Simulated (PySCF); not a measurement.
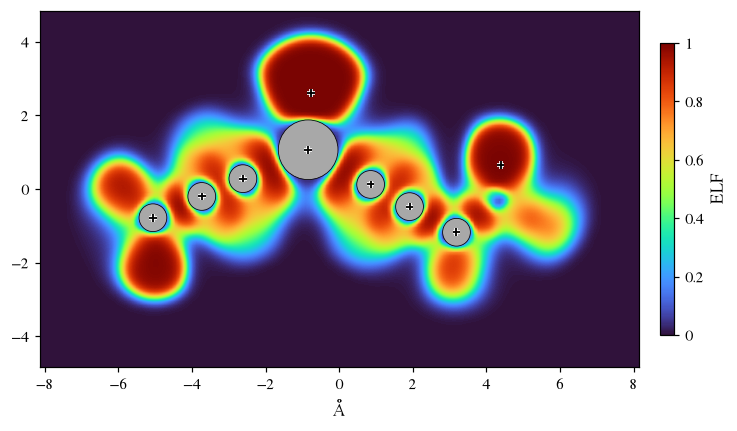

The electron localisation function on a plane through atoms (crosses mark nuclei in the plane; grey discs cover the cores).

Computed with PBE0/pcSseg-1, SCF density, gas phase, non-relativistic (PySCF).

Candidates:
A. C$_{4}$H$_{8}$F$_{3}$NSi$_{2}$ (SMILES C#CC[SiH2]N[SiH2]C(F)(F)F)
B. C$_{8}$H$_{9}$Al (SMILES C=CCC#[C][AlH][C]#CC)
C. C$_{5}$H$_{12}$SSi$_{2}$

### Which system is this?

Candidate B: C$_{8}$H$_{9}$Al on the plane of atoms C5, Al6 and H15, which holds C, Al and H. C–C (1.22 Å): the ELF peaks at about 0.85 between the atoms: a short, multiple covalent bond. C–Al (1.94 Å): the ELF peaks at about 0.95 between the atoms, as expected for a polar covalent bond.

Time and hardware: 3 timed runs behind this (PBE0/pcSseg-1 NMR shielding; inputs of 18 to 20 atoms) needed 38 to 72 s of wall time each, on one thread of various Arm Neoverse and Intel Xeon processors. The hosts were shared with other jobs.
